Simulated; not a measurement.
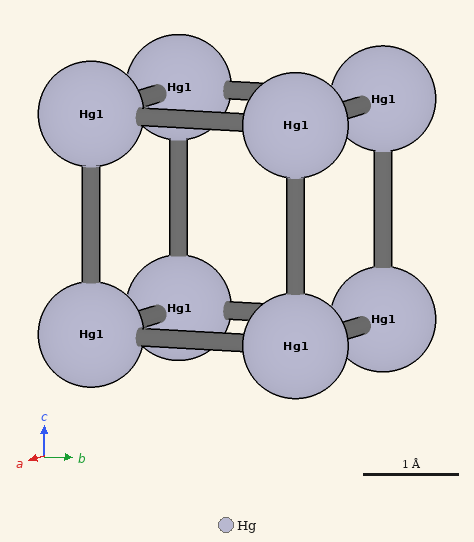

*The structure (ball-and-stick view of the cell of the calculation, seen slightly off an axis; atoms are numbered from 1 in the order of the input).*

## Hg: single-point calculation

System: Hg (Pm-3m, 1 atom in the cell).
Method: DFT, PBE, plane waves, PAW, no spin polarisation.

Figures and captions count atoms from 1; the log counts them from 0 in places.

The program's output:
```
Warning: basis.ecutwfc = 250 eV is below the records' recommended 420 eV, and the density's cutoff is lower with it unless basis.ecutrho_ratio is high enough to keep the records' density cutoff: compare with a run at a higher cutoff
Warning: scf.convergence.dr2_threshold = 1e-6 eV is looser than this run's default, which is 1e-7 eV or tighter. The error in the forces grows as the threshold's square root, so leave the key out unless less accurate forces are enough
Warning: output.stress: scf.convergence.dr2_threshold = 1e-6 eV is looser than the 1e-10 eV advised for a printed stress (1e-10 eV for each atom of the cell: 1). What an SCF threshold leaves in a stress goes as its square root, and in the free energy as the threshold itself, and one threshold admits the most on a small cell: of the crystals measured, under no hybrid functional and no lock of the moments, on runs that ended without the residual-converged pass, on stresses that held no estimate of that error, the worst erred by over 100 MPa in a component at 1e-7 eV an atom and by under 5 at 1e-10. Set scf.convergence.dr2_threshold to 1e-10 eV or tighter. The threshold is an SCF's pass mark: one that does not reach it within its budget of iterations ends unconverged, or closes short of it on a stop that the run arms, and scf.convergence.dr2_threshold's page says what that costs each kind of run
Engine: dft, aarch64-unknown-linux-gnu
Pseudopotentials: kind: paw
Pseudopotential: Hg, paw, valence charge 20, recommended cutoff 420 eV (normal), Hg.paw
Functional definition: PBE
  parameter kappa = 0.804
  parameter beta = 0.06672455060314922
  exchange = pbe_x(kappa = kappa, mu = beta*pi^2/3)
  correlation = pbe_c(beta = beta)
Crystal: 1 atoms, lattice volume = 12.818 Å³
Basis set: ecut = 250 eV, 123 PW (Γ), exchange–correlation on 30×30×30 points (8 copies of the dense FFT grid, shifted against one another)
Bands: 14, of which v1, the nominal top of the filled ones, is band 10 counted from 1 (9 counted from 0)
Symmetry: 48 space group operations
Space group: Pm-3m (ITA 221), of the structure as read, at distance tolerance 2.3e-5 Å
k-points: 84 of 1728
Non-local potential: Hg, projectors of the file, l = 0: 3, l = 1: 2, l = 2: 2, l = 3: 1
PAW form: soft (Blöchl's): semilocal exchange-correlation on the pseudo side does not see the compensation charge
PAW one-centre angular grid: Hg, 590 points (default); XC on 64 Gauss nodes
Initial density: superposition of atomic densities (neutral atoms: chi_scale 0, normalization atom), corrected by the library's trained network
Initial wavefunctions: pseudopotential atomic-orbital guess
Functional: x = pbe(κ = 0.804, μ = 0.2195149727645171), c = pbe(β = 0.06672455060314922)
SCF iter   1: F=—  HF=-13806.928731 eV  |F-HF|=—  |Δ(HF+E_count)|=         —  Δρ=4.58e-2  dr2=1.29e-1  ethr=1.77e-3  ⟨swp⟩=5.0  Hψ=5912  notcnv=0
preconditioner: auto → none  [metal: Δε(μ)=0.117 eV  Ē_g=21.790 eV  σ=0.080 eV  W_gap=0.31  n_scr=6 (ndim 8)  ℏωp=35.9 eV  f_vac=0.000  D(μ)=0.33/eV (n_scr^D=0)  sad-step TF]
SCF iter   2: F=—  HF=-13806.875934 eV  |F-HF|=—  |Δ(HF+E_count)|=   5.28e-2  Δρ=2.06e-2  dr2=2.10e-2  ethr=6.43e-4  ⟨swp⟩=2.4  Hψ=2403  notcnv=0  defer=7
SCF iter   3: F=—  HF=-13806.868670 eV  |F-HF|=—  |Δ(HF+E_count)|=   7.26e-3  Δρ=2.58e-3  dr2=2.54e-4  ethr=1.05e-4  ⟨swp⟩=2.0  Hψ=2297  notcnv=0  defer=7
SCF iter   4: F=—  HF=-13806.869225 eV  |F-HF|=—  |Δ(HF+E_count)|=   5.55e-4  Δρ=1.24e-4  dr2=4.72e-7  ethr=1.27e-6  ⟨swp⟩=2.2  Hψ=1923  notcnv=0  defer=7
iter 5 did not close the SCF: its close was put off for the readings that it lacked (scf_convergence_deferred on its scf_iter line)
SCF iter   5: F=-13806.869225 eV  HF=-13806.869226 eV  |F-HF|=3.05e-9  |Δ(HF+E_count)|=   2.83e-7  Δρ=9.86e-6  dr2=7.35e-9  ethr=2.36e-9  ⟨swp⟩=2.0  Hψ=1647  notcnv=0  defer=7
SCF iter   6: F=-13806.869226 eV  HF=-13806.869226 eV  |F-HF|=2.27e-10  |Δ(HF+E_count)|=  2.60e-10  Δρ=1.66e-6  dr2=3.12e-10  ethr=3.67e-11  ⟨swp⟩=1.3  Hψ=3336  notcnv=0
SCF 1 converged in 6 iterations: F = -13806.869226 eV  dr2 = 3.12e-10
  greatest PAW one-centre occupation: 1.004 electrons in one spin orbital (limit 2), on the Hg atom at site 0 (counted from 0), in its partial waves of l = 1
```

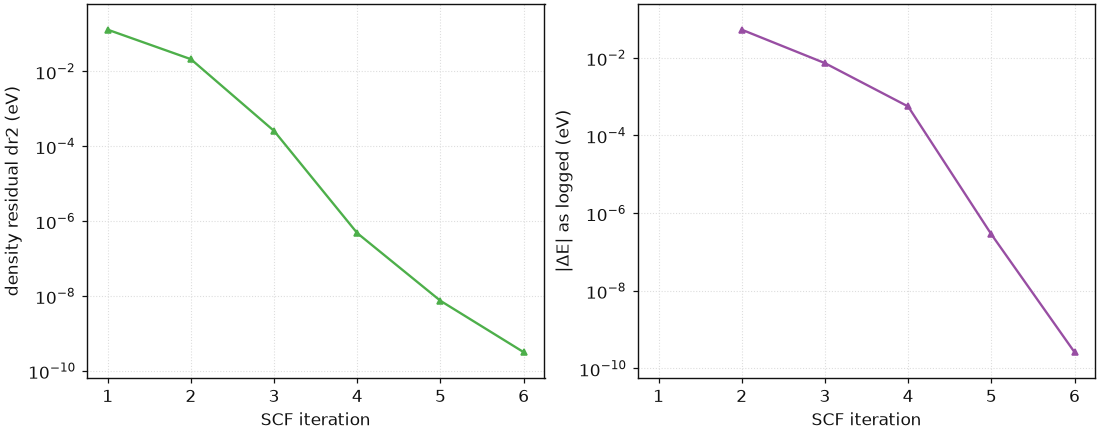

*Convergence of the self-consistent field: density residual dr2 and size of the energy change against the SCF iteration.*

The residual falls at every step.

```
NSCF: frozen V_eff on 57 k-points
SCF converged after 6 iterations
Free energy (F): -13806.869226 eV
Harris-Foulkes:  -13806.869226 eV  (|F-HF|=2.27e-10)
Internal energy: -13806.861321 eV  (E = F + TS)
E sigma→0 (E₀):  -13806.865273 eV
Entropy (-TS):   -0.007905 eV (-7.905 meV/atom)
Fermi energy:    33.190685 eV
--- Per-component energies (eV) ---
  E_band       = -105.312512
  E_kinetic    = 635.112002
  E_local      = -1593.718615  (includes V_loc(G=0)·N_el)
  E_nonlocal   = 62.740156
  E_hartree    = 753.193572
  E_xc         = -230.468218
  E_vxc        = -275.983310  (∫ρ·V_xc dr)
  E_paw        = -9942.187219  (= ΣΔE_a)
  E_vpaw       = -439.854836  (= ΣTr[D̂ρ^β])
  E_aug_tail   = 0.003962  (compensation charges beyond the density's cutoff)
  E_ewald      = -3491.536960
  E_smearing   = -0.007905  (= −TS)
  E_closure    = 0.000000  (closes the sum)
  Σ components = -13806.869226   (vs F -13806.869226, Δ=0.00e0)
--- Forces (eV/Å), atoms counted from 1 ---
  atom   1  Hg    -0.00000000     0.00000000    -0.00000000
  max |Σ_I F_I| component: 1.64e-32 eV/Å
--- Stress (GPa, compression-positive) ---
      251.064384      -0.000000       0.000000
        0.000000     251.064384       0.000000
        0.000000       0.000000     251.064384
  P = ⅓ Tr σ = 251.0644 GPa (2510.644 kbar)
--- Band table (eV; the first three rows and the last of 84) ---
  k-point 0: bands = ["-85.9924", "-33.9599", "-33.9599", "-33.9599", "16.2795", "17.7432", "17.7432", "25.4680", "25.4680", "25.4680", "45.6070", "45.6070", "45.6070", "53.1281"]
  k-point 1: bands = ["-85.9821", "-33.9830", "-33.9264", "-33.9264", "16.5356", "17.8020", "18.0501", "25.3591", "25.3591", "25.6148", "44.1209", "46.2343", "46.2343", "53.8079"]
  k-point 2: bands = ["-85.9753", "-34.1687", "-33.9220", "-33.9220", "17.0740", "17.9248", "18.9416", "24.7238", "24.7238", "25.6368", "41.1237", "47.4235", "47.4235", "51.1774"]
  k-point 83: bands = ["-85.8284", "-34.6373", "-34.6373", "-34.6373", "18.8683", "18.8683", "18.8683", "27.8144", "27.8144", "38.0609", "40.1116", "40.1116", "40.1116", "50.2870"]
--- Löwdin populations: 1 site ---
  site symbol       q [e]
     0     Hg     19.4576
  spilling = 0.027122 (of n_electrons = 20.000000)
```

File populations.tsv:
```
# site	symbol	l	j	q
# orbitals = lowdin
# n_electrons = 20.000000
# spilling = 0.027122
0	Hg	0_5S	-	1.987428
0	Hg	0_6S	-	1.583088
0	Hg	1_5P	-	5.996884
0	Hg	2_5D	-	9.890158
```

This output came from the following input.

Input:
```yaml
crystal:
  lattice:
    - [2.3402918708, 0.0, 0.0]
    - [0.0, 2.3402918708, 0.0]
    - [0.0, 0.0, 2.3402918708]
  atoms:
    - { symbol: Hg, position: [0.0, 0.0, 0.0] }
kpoints:
  mp_grid: { grid: [12, 12, 12] }
  band_path:
    path:
      - [0.0, 0.0, 0.0]
      - [0.0, 0.5, 0.0]
      - [0.5, 0.5, 0.0]
      - [0.0, 0.0, 0.0]
      - [0.5, 0.5, 0.5]
      - [0.0, 0.5, 0.0]
      - [0.5, 0.5, 0.5]
      - [0.5, 0.5, 0.0]
    npoints: 8
scf:
  occupations: { method: fermi_dirac, width: 0.08 }
  convergence: { dr2_threshold: 1.0e-06 }
hamiltonian:
  xc: pbe
  pseudopotentials: { kind: paw }
output:
  forces: true
  stress: true
  eigenvalues: true
  populations: true
basis:
  ecutwfc: "250 eV"
```

Launched with:
```bash
dft run input.yaml --threads 1 --pin off --max-ram 2048MiB --backend cpu --events-out ev --progress --plain --runs-dir out
```

Results in brief:

```csv
quantity,value
outcome,converged
space group (tolerance 0.01 Å),Pm-3m (221)
electrons treated,20
free energy,−13806.8692 eV
Fermi energy,33.191 eV
pressure,251.06 GPa
largest force (length of the vector),under 0.001 eV/Å
hardware,"1 thread of Arm Neoverse V1, 24 GiB of memory available, shared host"
wall time,1.2 s
peak memory,0.24 GiB
```

Settings chosen away from the usual ones: scf.convergence.dr2_threshold = 1e-06, basis.ecutwfc = "250 eV". These settings are looser than, or depart from, a standard set-up, so the numbers are not reference values for this system. The program warns: the cutoff is below the recommended one; the SCF threshold is loose for the printed forces; the SCF threshold is looser than advised for the printed stress. Spin–orbit coupling is left out, which matters for Hg.
